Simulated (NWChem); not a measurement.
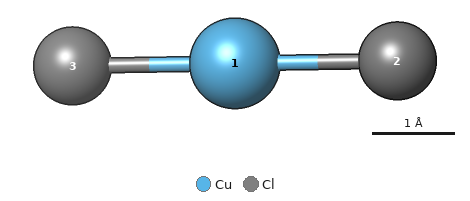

Fig. 1: The structure as given in the input (ball-and-stick view, seen at a tilt; atoms are numbered from 1 in the order of the input). Sticks mark near contacts.

Run report: CuCl2, energy and gradient calculation (part 1 of 3)

System: CuCl2, multiplicity 2, SMILES [Cl][Cu][Cl].
Method: HF/3-21G, UHF (NWChem 7.3.0).

The run did not end well. The geometry comes from this level: GFN2-xTB.

### The input
```
start cl2cu
title "Cl2Cu hf"
memory 2200 mb
geometry noautosym nocenter noautoz
 load cl2cu.xyz
end
basis spherical bse
 * library 3-21G
end
scf
 nopen 1
 uhf
 thresh 1e-08
 maxiter 80
 print medium
end
task scf gradient
```

### File cl2cu.xyz
```
3
Cl2Cu hf
Cu    -0.000180    -0.000100    -0.000330
Cl    -0.015280    -0.019280     2.034520
Cl     0.015460     0.019390    -2.034190
```

Command:
```bash
nwchem cl2cu.nw > cl2cu.out
```

### Output
```
Northwest Computational Chemistry Package (NWChem) 7.3.0
             --------------------------------------------------------

           Job information
           ---------------

    nwchem branch   = 7.3.0
    use scalapack   = T
    input           = cl2cu.nw
    prefix          = cl2cu.
    data base       = ./cl2cu.db
    status          = startup
    nproc           =        1

           Memory information
           ------------------

    heap     =     72089596 doubles =      550.0 Mbytes
    stack    =     72089601 doubles =      550.0 Mbytes
    global   =    144179200 doubles =     1100.0 Mbytes (distinct from heap & stack)
    total    =    288358397 doubles =     2200.0 Mbytes
    verify   = yes
    hardfail = no

           Directory information
           ---------------------

  0 permanent = .
  0 scratch   = .

                                NWChem Input Module
                                -------------------

                                     Cl2Cu hf
                                     --------

 Scaling coordinates for geometry "geometry" by  1.889725989
 (inverse scale =  0.529177249)

                             Geometry "geometry" -> ""
                             -------------------------

 Output coordinates in angstroms (scale by  1.889725989 to convert to a.u.)

  No.       Tag          Charge          X              Y              Z
 ---- ---------------- ---------- -------------- -------------- --------------
    1 Cu                  29.0000    -0.00018000    -0.00010000    -0.00033000
    2 Cl                  17.0000    -0.01528000    -0.01928000     2.03452000
    3 Cl                  17.0000     0.01546000     0.01939000    -2.03419000

      Atomic Mass
      -----------

      Cu                62.929800
      Cl                34.968850

 Effective nuclear repulsion energy (a.u.)     294.0444590536

            Nuclear Dipole moment (a.u.)
            ----------------------------
        X                 Y               Z
 ---------------- ---------------- ----------------
    -0.0040818081    -0.0019464178    -0.0074833149

            XYZ format geometry
            -------------------
     3
 geometry
 Cu                   -0.00018000    -0.00010000    -0.00033000
 Cl                   -0.01528000    -0.01928000     2.03452000
 Cl                    0.01546000     0.01939000    -2.03419000

 ==============================================================================
                                internuclear distances
 ------------------------------------------------------------------------------
       center one      |      center two      | atomic units |  angstroms
 ------------------------------------------------------------------------------
    2 Cl               |   1 Cu               |     3.84559  |     2.03500
    3 Cl               |   1 Cu               |     3.84373  |     2.03401
 ------------------------------------------------------------------------------
                         number of included internuclear distances:          2
 ==============================================================================

 ==============================================================================
                                 internuclear angles
 ------------------------------------------------------------------------------
        center 1       |       center 2       |       center 3       |  degrees
 ------------------------------------------------------------------------------
    2 Cl               |   1 Cu               |   3 Cl               |   179.98
 ------------------------------------------------------------------------------
                            number of included internuclear angles:          1
 ==============================================================================

 Summary of "ao basis" -> "" (spherical)
 ------------------------------------------------------------------------------
       Tag                 Description            Shells   Functions and Types
 ---------------- ------------------------------  ------  ---------------------
 *                           3-21G                    on all atoms

                      Basis "ao basis" -> "ao basis" (spherical)
                      -----
  [basis functions not shown]

 Summary of "ao basis" -> "ao basis" (spherical)
 ------------------------------------------------------------------------------
       Tag                 Description            Shells   Functions and Types
 ---------------- ------------------------------  ------  ---------------------
 Cu                          3-21G                  11       27   5s4p2d
 Cl                          3-21G                   7       13   4s3p

                                 NWChem SCF Module
                                 -----------------

                                     Cl2Cu hf

  ao basis        = "ao basis"
  functions       =    53
  atoms           =     3
  alpha electrons =    32
  beta  electrons =    31
  charge          =   0.00
  wavefunction    = UHF
  input vectors   = atomic
  output vectors  = ./cl2cu.movecs
  use symmetry    = F
  symmetry adapt  = F

 Summary of "ao basis" -> "ao basis" (spherical)
 ------------------------------------------------------------------------------
       Tag                 Description            Shells   Functions and Types
 ---------------- ------------------------------  ------  ---------------------
 Cu                          3-21G                  11       27   5s4p2d
 Cl                          3-21G                   7       13   4s3p

 Forming initial guess at       0.0s

      Superposition of Atomic Density Guess
      -------------------------------------

 Sum of atomic energies:       -2545.36064106

      Non-variational initial energy
      ------------------------------

 Total energy =   -2545.385900
 1-e energy   =   -4128.679707
 2-e energy   =    1289.249348
 HOMO         =      -0.420813
 LUMO         =      -0.028595

 Starting SCF solution at       0.1s

 ----------------------------------------------
         Quadratically convergent UHF

 Convergence threshold     :          1.000E-08
 Maximum no. of iterations :           80
 Integral*density screening:          1.000E-10
 ----------------------------------------------

              iter       energy          gnorm     gmax       time
             ----- ------------------- --------- --------- --------
                 1    -2545.3014102803  7.67D-01  3.53D-01      0.2
                 2    -2545.4356060377  9.19D-01  3.05D-01      0.4
                 3    -2545.5157634470  2.56D-01  9.17D-02      0.5
                 4    -2545.5318685723  1.99D-02  1.54D-02      0.8
                 5    -2545.5320234645  5.61D-04  1.63D-04      1.3
                 6    -2545.5320235365  9.50D-08  4.18D-08      2.0
  ga_iter_lsolve: convergence stagnant ... aborting solve

 Disabled NR: increased maxiter to  90

                 7    -2545.5320235365  6.51D-08  3.09D-08      2.4
                 8    -2545.5320235365  1.55D-07  3.74D-08      2.8
                 9    -2545.5320235365  2.28D-07  7.08D-08      3.2
                10    -2545.5320235365  2.72D-07  7.06D-08      3.6
                11    -2545.5320235365  8.00D-08  1.94D-08      3.7
                12    -2545.5320235365  3.15D-08  7.26D-09      3.9
                13    -2545.5320235365  1.07D-08  3.13D-09      4.0
                14    -2545.5320235365  1.02D-08  3.13D-09      4.2
                15    -2545.5320235365  1.40D-08  4.68D-09      4.5
                16    -2545.5320235365  3.06D-08  6.42D-09      5.0
                17    -2545.5320235365  1.40D-07  3.15D-08      5.8
                18    -2545.5320241020  4.19D-03  1.04D-03      7.6
                19    -2545.5320262224  1.16D-03  3.03D-04      7.7
                20    -2545.5320266749  7.96D-04  1.70D-04      7.9
                21    -2545.5320267836  3.34D-04  1.68D-04      8.1
                22    -2545.5320268360  4.52D-04  1.64D-04      8.3
                23    -2545.5320269224  9.08D-04  2.53D-04      8.5
                24    -2545.5320275374  1.46D-03  3.85D-04      8.8
                25    -2545.5320279017  4.54D-04  1.53D-04      8.9
                26    -2545.5320279590  2.90D-04  1.15D-04      9.1
                27    -2545.5320279827  2.31D-04  1.17D-04      9.3
                28    -2545.5320280855  1.03D-03  2.30D-04      9.6
                29    -2545.5320299901  4.61D-03  8.22D-04     10.0
                30    -2545.5320830254  3.51D-02  1.31D-02     10.7
                31    -2545.5320870462  4.46D-02  1.64D-02     11.5
                32    -2545.5322562790  8.17D-02  3.07D-02     11.8
                33    -2545.5324921854  9.83D-02  4.51D-02     12.0
                34    -2545.5331967295  4.60D-02  1.96D-02     12.3
                35    -2545.5333347421  1.13D-02  4.68D-03     12.4
                36    -2545.5333464183  3.94D-03  1.38D-03     12.5
                37    -2545.5333489853  2.54D-03  9.71D-04     12.7
                38    -2545.5333505600  2.31D-03  6.32D-04     12.9
                39    -2545.5333545829  5.46D-03  2.55D-03     13.1
                40    -2545.5333646987  6.30D-03  3.48D-03     13.3
                41    -2545.5333682421  3.26D-03  9.35D-04     13.5
                42    -2545.5333691545  1.67D-03  9.44D-04     13.6
                43    -2545.5333693190  6.07D-04  3.69D-04     13.8
                44    -2545.5333693775  8.11D-04  3.98D-04     14.0
                45    -2545.5333695507  1.77D-03  9.19D-04     14.2
                46    -2545.5333705552  4.23D-03  2.42D-03     14.5
                47    -2545.5333724014  2.52D-03  1.15D-03     14.7
                48    -2545.5333731987  1.69D-03  8.97D-04     14.9
                49    -2545.5333733795  3.80D-04  8.60D-05     15.1
                50    -2545.5333733906  1.63D-04  4.57D-05     15.3
                51    -2545.5333733931  7.92D-05  3.23D-05     15.4
                52    -2545.5333733961  2.07D-04  6.21D-05     15.6
                53    -2545.5333734067  2.27D-04  4.49D-05     15.9
                54    -2545.5333734176  2.41D-04  7.34D-05     16.0
                55    -2545.5333734217  8.39D-05  2.35D-05     16.2
                56    -2545.5333734220  2.58D-05  6.11D-06     16.3
                57    -2545.5333734221  1.42D-05  3.39D-06     16.5
                58    -2545.5333734221  7.43D-06  2.06D-06     16.7
                59    -2545.5333734221  3.04D-06  1.01D-06     16.9
                60    -2545.5333734221  3.52D-06  1.15D-06     17.2
                61    -2545.5333734221  1.32D-05  4.19D-06     17.7
                62    -2545.5333734222  1.74D-05  5.68D-06     18.2
                63    -2545.5333734222  9.87D-06  3.34D-06     18.5
                64    -2545.5333734222  6.32D-06  1.75D-06     18.7
                65    -2545.5333734222  3.11D-06  1.46D-06     18.9
                66    -2545.5333734222  2.67D-06  6.04D-07     19.1
                67    -2545.5333734222  3.09D-06  8.74D-07     19.2
                68    -2545.5333734223  3.29D-06  8.22D-07     19.5
                69    -2545.5333734223  4.03D-06  1.00D-06     19.8
                70    -2545.5333734222  5.64D-06  1.46D-06     20.1
                71    -2545.5333734223  3.12D-06  7.47D-07     20.3
                72    -2545.5333734223  2.08D-06  5.74D-07     20.5
                73    -2545.5333734223  1.89D-06  6.23D-07     20.7
                74    -2545.5333734223  7.56D-07  2.09D-07     20.8
                75    -2545.5333734222  6.34D-07  2.23D-07     21.0
                76    -2545.5333734223  3.16D-07  8.95D-08     21.3
                77    -2545.5333734223  7.11D-07  2.17D-07     21.7
                78    -2545.5333734223  7.39D-07  2.32D-07     22.0
                79    -2545.5333734222  6.00D-07  1.84D-07     22.3
                80    -2545.5333734223  4.97D-07  1.38D-07     22.5
                81    -2545.5333734223  3.50D-07  1.15D-07     22.6
                82    -2545.5333734223  3.73D-07  1.18D-07     22.8
                83    -2545.5333734223  2.11D-07  5.42D-08     23.1
                84    -2545.5333734223  4.62D-07  1.20D-07     23.4
                85    -2545.5333734223  3.62D-07  9.32D-08     23.7
                86    -2545.5333734223  4.84D-07  1.87D-07     24.0
                87    -2545.5333734223  5.15D-07  1.49D-07     24.3
                88    -2545.5333734223  3.53D-07  1.60D-07     24.5
                89    -2545.5333734223  2.78D-07  7.96D-08     24.7
                90    -2545.5333734223  1.92D-07  7.98D-08     24.9

      Calculation failed to converge
      ------------------------------

       Final UHF  results
       ------------------

         Total SCF energy =  -2545.533373422264
      One electron energy =  -4125.105182459359
      Two electron energy =   1285.527349983458
 Nuclear repulsion energy =    294.044459053636

                       Sz =      0.5000
                 Sz(Sz+1) =      0.7500
                      S^2 =      0.7513

        Time for solution =     24.8s

          Final alpha eigenvalues
          -----------------------

              1
    1 -327.0381
    2 -104.0950
    3 -104.0946
    4  -41.0304
    5  -35.7845
    6  -35.7845
    7  -35.7384
    8  -10.4907
    9  -10.4894
   10   -7.9530
   11   -7.9529
   12   -7.9497
   13   -7.9497
   14   -7.9494
   15   -7.9494
   16   -5.3959
   17   -3.7192
   18   -3.7192
   19   -3.6399
   20   -1.1017
   21   -1.0815
   22   -0.8762
   23   -0.8251
   24   -0.7993
   25   -0.7993
   26   -0.7636
   27   -0.5244
   28   -0.4908
   29   -0.4823
   30   -0.4823
   31   -0.4608
   32   -0.4608
   33    0.0342
   34    0.0605
   35    0.0605
   36    0.1289
   37    0.1884
   38    0.1884
   39    0.2082
   40    0.4621
   41    0.7786
   42    0.7945

          Final beta eigenvalues
          ----------------------

              1
    1 -327.0376
    2 -104.0950
    3 -104.0947
    4  -40.9903
    5  -35.7335
    6  -35.7335
    7  -35.7285
    8  -10.4908
    9  -10.4895
   10   -7.9533
   11   -7.9532
   12   -7.9498
   13   -7.9498
   14   -7.9495
   15   -7.9495
   16   -5.2912
   17   -3.6110
   18   -3.5435
   19   -3.5435
   20   -1.1000
   21   -1.0821
   22   -0.7974
   23   -0.7533
   24   -0.7533
   25   -0.7073
   26   -0.5208
   27   -0.4920
   28   -0.4823
   29   -0.4823
   30   -0.4599
   31   -0.4599
   32    0.0386
   33    0.0609
   34    0.0609
   35    0.1288
   36    0.1920
   37    0.1920
   38    0.2162
   39    0.2309
   40    0.4629
   41    0.7787
   42    0.7945

                    UHF Final Alpha Molecular Orbital Analysis
                    ------------------------------------------

 Vector   20  Occ=1.000000D+00  E=-1.101750D+00
              MO Center=  1.9D-04,  2.1D-04, -1.8D-02, r^2= 4.1D+00
   Bfn.  Coefficient  Atom+Function         Bfn.  Coefficient  Atom+Function
  ----- ------------  ---------------      ----- ------------  ---------------
    46      0.385920  3 Cl s                 33      0.381843  2 Cl s
    50      0.376470  3 Cl s                 37      0.372716  2 Cl s
    42     -0.319372  3 Cl s                 29     -0.316040  2 Cl s

 Vector   21  Occ=1.000000D+00  E=-1.081541D+00
              MO Center= -6.8D-05, -1.3D-04,  1.9D-02, r^2= 4.5D+00
   Bfn.  Coefficient  Atom+Function         Bfn.  Coefficient  Atom+Function
  ----- ------------  ---------------      ----- ------------  ---------------
    33      0.405032  2 Cl s                 46     -0.401117  3 Cl s
    37      0.372901  2 Cl s                 50     -0.369068  3 Cl s
    29     -0.331473  2 Cl s                 42      0.328236  3 Cl s

 Vector   22  Occ=1.000000D+00  E=-8.761858D-01
              MO Center= -1.8D-04, -1.0D-04, -3.3D-04, r^2= 2.5D-01
   Bfn.  Coefficient  Atom+Function         Bfn.  Coefficient  Atom+Function
  ----- ------------  ---------------      ----- ------------  ---------------
    18      0.609291  1 Cu d -2              23      0.573742  1 Cu d -2

 Vector   23  Occ=1.000000D+00  E=-8.250508D-01
              MO Center= -1.8D-04, -1.0D-04, -3.3D-04, r^2= 2.6D-01
   Bfn.  Coefficient  Atom+Function         Bfn.  Coefficient  Atom+Function
  ----- ------------  ---------------      ----- ------------  ---------------
    22      0.605755  1 Cu d  2              27      0.577364  1 Cu d  2

 Vector   24  Occ=1.000000D+00  E=-7.993134D-01
              MO Center= -1.8D-04, -9.4D-05, -4.2D-04, r^2= 3.6D-01
   Bfn.  Coefficient  Atom+Function         Bfn.  Coefficient  Atom+Function
  ----- ------------  ---------------      ----- ------------  ---------------
    19      0.462840  1 Cu d -1              24      0.446527  1 Cu d -1
    21      0.385900  1 Cu d  1              26      0.372298  1 Cu d  1

 Vector   25  Occ=1.000000D+00  E=-7.993133D-01
              MO Center= -1.9D-04, -1.1D-04, -4.2D-04, r^2= 3.6D-01
   Bfn.  Coefficient  Atom+Function         Bfn.  Coefficient  Atom+Function
  ----- ------------  ---------------      ----- ------------  ---------------
    21      0.462780  1 Cu d  1              26      0.446469  1 Cu d  1
    19     -0.385781  1 Cu d -1              24     -0.372184  1 Cu d -1
```

Timing: the NWChem run behind this (3 atoms in its input) lasted 26 s of wall time on one thread of Intel Xeon 6975P-C (Granite Rapids). The host was shared, so the time is rough.
